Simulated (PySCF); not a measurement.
**Run report: AlPH$_{6}$, geometry relaxation**

AlPH$_{6}$, computed with PBE0-D3(BJ)/def2-TZVPD geometry optimisation, gas phase (PySCF 2.14.0).

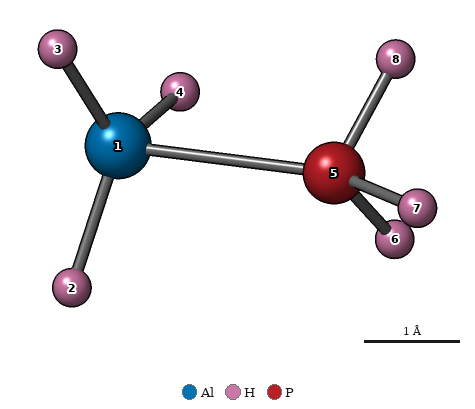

Fig. 1: The starting structure (ball-and-stick view, seen at a tilt; atoms are numbered from 1 in the order of the input). Sticks mark near contacts.

Input file
```
{"job": {"xc": "PBE0", "basis": "def2-TZVPD", "d3": "d3bj", "grid": 2, "kind": "geom", "shake": 0.01}, "charge": 0, "multiplicity": 1, "parts": [{"atoms": "0-3", "charge": 0, "multiplicity": 1}, {"atoms": "4-7", "charge": 0, "multiplicity": 1}]}
Al    -0.051862    -0.197178     0.098315
H     -0.411316    -0.454499    -1.409806
H     -0.771892     1.013009     0.839868
H      1.316431    -0.740370     0.667984
P     -1.218027    -2.131392     1.133257
H     -0.472969    -3.186225     0.673410
H     -2.331550    -2.886948     1.421140
H     -0.691577    -2.196664     2.422728
```

The first line tells a small driver script what to run in PySCF; the rest is the geometry in Å.

Run on 1 CPU thread, shared host.

Launched with:
```bash
OMP_NUM_THREADS=1 python <driver script> task.json out
```

What the program printed
```
step   0  E = -587.11702638  max force = 0.019607
step   1  E = -587.12364660  max force = 0.006698
step   2  E = -587.12454783  max force = 0.004974
step   3  E = -587.12543876  max force = 0.002444
step   4  E = -587.12587032  max force = 0.002587
step   5  E = -587.12623634  max force = 0.003000
step   6  E = -587.12636419  max force = 0.001530
step   7  E = -587.12639366  max force = 0.000689
step   8  E = -587.12639953  max force = 0.000558
step   9  E = -587.12640619  max force = 0.000210
optimisation converged
```

Trajectory as extended XYZ (Å, eV, eV/Å), 10 frames, from step=0 to step=9
```
8
Properties=species:S:1:pos:R:3:forces:R:3 step=0 energy=-15976.26804
Al   -0.0519   -0.1972    0.0983   -0.4154   0.6531  -0.1646
H    -0.4113   -0.4545   -1.4098    0.0032  -0.0622  -0.3278
H    -0.7719    1.0130    0.8399    0.0486   0.0702   0.0503
H     1.3164   -0.7404    0.6680    0.1668  -0.2112   0.1539
P    -1.2180   -2.1314    1.1333    0.5936   0.3891   0.3556
H    -0.4730   -3.1862    0.6734    0.5114  -0.7908  -0.4367
H    -2.3316   -2.8870    1.4211   -1.0082  -0.1275  -0.0643
H    -0.6916   -2.1967    2.4227    0.1000   0.0794   0.4336
8
Properties=species:S:1:pos:R:3:forces:R:3 step=1 energy=-15976.44819
Al   -0.0907   -0.1440    0.0669   -0.1922   0.1045  -0.0441
H    -0.4479   -0.4002   -1.4627    0.0360  -0.0617  -0.0353
H    -0.7950    1.0802    0.8033    0.0260  -0.0074   0.0627
H     1.2742   -0.7331    0.6613    0.0487   0.0081  -0.0072
P    -1.1202   -2.1701    1.1767    0.3444  -0.3435   0.2696
H    -0.4247   -3.3102    0.7289   -0.0215  -0.0226  -0.1868
H    -2.3663   -2.8040    1.3666   -0.1532   0.1500  -0.0998
H    -0.6622   -2.2988    2.5058   -0.0883   0.1725   0.0410
8
Properties=species:S:1:pos:R:3:forces:R:3 step=2 energy=-15976.47271
Al   -0.0977   -0.1427    0.0666   -0.1364  -0.0121  -0.0043
H    -0.4475   -0.4278   -1.4624    0.0132   0.0003  -0.0033
H    -0.8008    1.0632    0.8353    0.0074  -0.0036   0.0066
H     1.2829   -0.7145    0.6487    0.0370   0.0229  -0.0148
P    -1.1026   -2.1812    1.1795    0.2558  -0.2048   0.1271
H    -0.4264   -3.3291    0.7129   -0.0431   0.0252  -0.0405
H    -2.3739   -2.7742    1.3475   -0.0637   0.1281  -0.0639
H    -0.6666   -2.2740    2.5188   -0.0702   0.0439  -0.0071
8
Properties=species:S:1:pos:R:3:forces:R:3 step=3 energy=-15976.49696
Al   -0.1067   -0.1460    0.0677    0.0393  -0.1257   0.0475
H    -0.4575   -0.4516   -1.4588   -0.0298   0.0279   0.0179
H    -0.8210    1.0329    0.8679   -0.0335  -0.0066  -0.0187
H     1.3180   -0.6562    0.6116    0.0067   0.0536  -0.0313
P    -1.0554   -2.2029    1.1891    0.0496   0.0192  -0.0417
H    -0.4416   -3.3856    0.7241   -0.0262   0.0280   0.0517
H    -2.3787   -2.6859    1.2978    0.0051   0.0489  -0.0242
H    -0.6898   -2.2850    2.5476   -0.0112  -0.0452  -0.0013
8
Properties=species:S:1:pos:R:3:forces:R:3 step=4 energy=-15976.50870
Al   -0.1020   -0.1565    0.0731    0.1330  -0.0925   0.0444
H    -0.4744   -0.4656   -1.4478   -0.0445   0.0064   0.0159
H    -0.8438    1.0004    0.8816   -0.0446  -0.0151  -0.0054
H     1.3618   -0.5944    0.5751   -0.0144   0.0551  -0.0317
P    -1.0220   -2.2143    1.1976   -0.0385   0.0906  -0.0621
H    -0.4607   -3.4260    0.7459   -0.0182   0.0023   0.0435
H    -2.3771   -2.6074    1.2531    0.0223  -0.0043  -0.0077
H    -0.7145   -2.3164    2.5684    0.0048  -0.0425   0.0030
8
Properties=species:S:1:pos:R:3:forces:R:3 step=5 energy=-15976.51866
Al   -0.0813   -0.1722    0.0834    0.1543   0.0075  -0.0013
H    -0.5015   -0.4915   -1.4236   -0.0380  -0.0225   0.0088
H    -0.8755    0.9453    0.9011   -0.0340  -0.0237   0.0159
H     1.4270   -0.4993    0.5221   -0.0223   0.0316  -0.0154
P    -0.9861   -2.2231    1.2050   -0.0661   0.0692  -0.0232
H    -0.4970   -3.4729    0.7783   -0.0059  -0.0185  -0.0029
H    -2.3673   -2.5087    1.1932    0.0101  -0.0358   0.0071
H    -0.7511   -2.3580    2.5873    0.0020  -0.0078   0.0110
8
Properties=species:S:1:pos:R:3:forces:R:3 step=6 energy=-15976.52214
Al   -0.0608   -0.1786    0.0883    0.0787   0.0514  -0.0151
H    -0.5184   -0.5166   -1.4045   -0.0184  -0.0258   0.0033
H    -0.8912    0.9076    0.9151   -0.0108  -0.0122   0.0155
H     1.4656   -0.4417    0.4908   -0.0086   0.0087  -0.0015
P    -0.9728   -2.2221    1.2098   -0.0437   0.0171   0.0000
H    -0.5172   -3.4861    0.7872   -0.0040  -0.0219  -0.0103
H    -2.3610   -2.4631    1.1640    0.0006  -0.0262   0.0010
H    -0.7769   -2.3796    2.5963    0.0061   0.0088   0.0072
8
Properties=species:S:1:pos:R:3:forces:R:3 step=7 energy=-15976.52294
Al   -0.0490   -0.1766    0.0905    0.0139   0.0239  -0.0354
H    -0.5244   -0.5273   -1.3945    0.0004  -0.0027  -0.0028
H    -0.8970    0.8888    0.9281    0.0006  -0.0078   0.0107
H     1.4825   -0.4155    0.4803    0.0014  -0.0005   0.0049
P    -0.9701   -2.2246    1.2026   -0.0191  -0.0063   0.0212
H    -0.5350   -3.5018    0.7958    0.0163  -0.0014  -0.0106
H    -2.3601   -2.4531    1.1525   -0.0040   0.0019   0.0080
H    -0.7796   -2.3702    2.5916   -0.0096  -0.0072   0.0040
8
Properties=species:S:1:pos:R:3:forces:R:3 step=8 energy=-15976.52310
Al   -0.0454   -0.1741    0.0873   -0.0203   0.0171   0.0074
H    -0.5260   -0.5371   -1.3934    0.0021  -0.0008   0.0021
H    -0.8937    0.8898    0.9268    0.0085   0.0082  -0.0063
H     1.4854   -0.4134    0.4777    0.0043  -0.0036   0.0014
P    -0.9745   -2.2179    1.2105    0.0029  -0.0287   0.0008
H    -0.5253   -3.4846    0.7842   -0.0062  -0.0024   0.0077
H    -2.3626   -2.4573    1.1556    0.0000   0.0043  -0.0103
H    -0.7907   -2.3856    2.5982    0.0088   0.0060  -0.0028
8
Properties=species:S:1:pos:R:3:forces:R:3 step=9 energy=-15976.52328
Al   -0.0486   -0.1734    0.0877    0.0014   0.0090  -0.0026
H    -0.5239   -0.5308   -1.3959   -0.0010  -0.0005   0.0011
H    -0.8924    0.8947    0.9259    0.0017   0.0006  -0.0008
H     1.4809   -0.4193    0.4817    0.0001  -0.0005   0.0003
P    -0.9746   -2.2211    1.2073   -0.0022  -0.0108   0.0042
H    -0.5267   -3.4903    0.7880    0.0001   0.0003   0.0004
H    -2.3629   -2.4609    1.1569   -0.0001   0.0011  -0.0023
H    -0.7847   -2.3793    2.5952    0.0001   0.0008  -0.0003
```

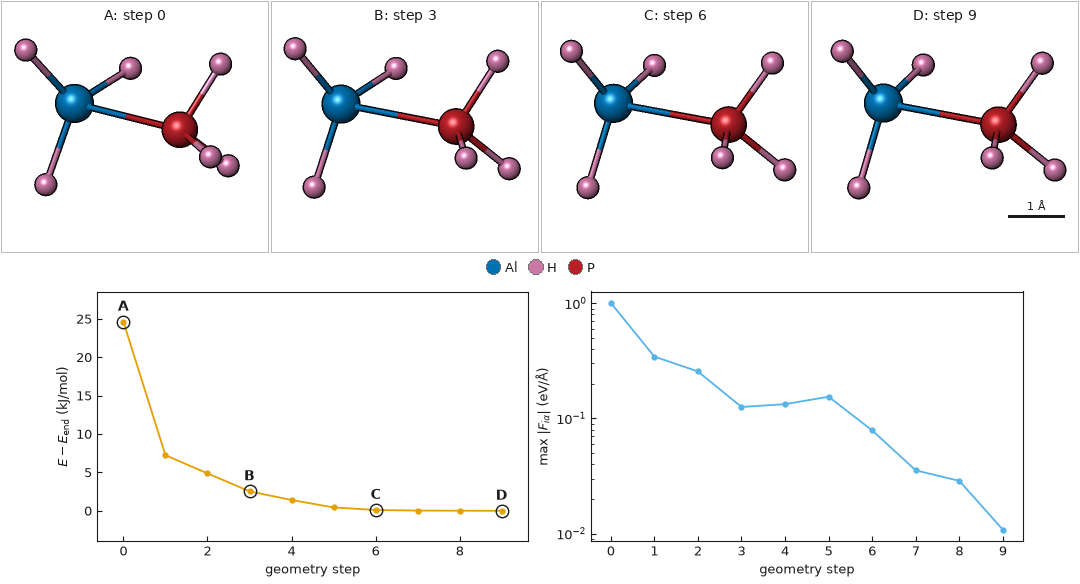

Fig. 2: Frames of the relaxation (ball-and-stick view, seen at a tilt) above the curves, on which the letters mark them (steps are counted from 0).

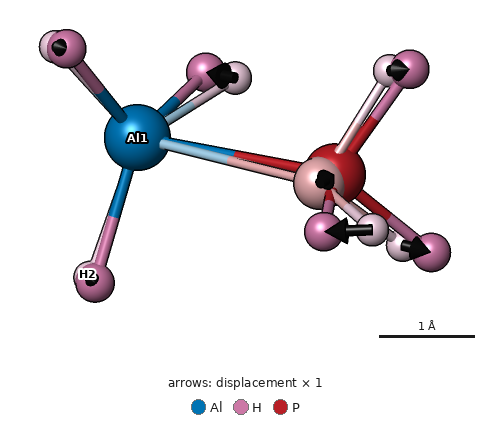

Fig. 3: Start (faint) and end (solid) with the displacements as black arrows, at true length (ball-and-stick view, seen at a tilt). The two geometries are laid on each other by the best rigid fit. The energy falls by 24.6 kJ/mol in 9 geometry steps. Largest force component: 1 eV/Å at the start, 0.011 eV/Å at the end. The atom that moves furthest after the best rigid fit is H7 (0.52 Å). Largest moves by element: H 0.52 Å, P 0.26 Å, Al 0.03 Å. Among the contacts that change: P5–H6 1.371 → 1.410 Å, P5–H7 1.376 → 1.410 Å, Al1–H2 1.572 → 1.598 Å, Al1–P5 2.484 → 2.511 Å. Among the angles that change: Al1–P5–H7 153.4° → 119.1°, Al1–P5–H6 101.8° → 119.0°, Al1–P5–H8 104.2° → 118.7°. (Atoms are counted from 1 in the order of the input.)

Key numbers

| quantity | value |
| --- | --- |
| outcome | converged |
| total energy | −587.126406 hartree |
| dipole moment | 4.12 D |
| point group | C3v |
| wall time | 27 s |
| peak memory | 0.55 GiB |

Hardware used: one thread of AMD EPYC 9R45. The machine was shared with other jobs.
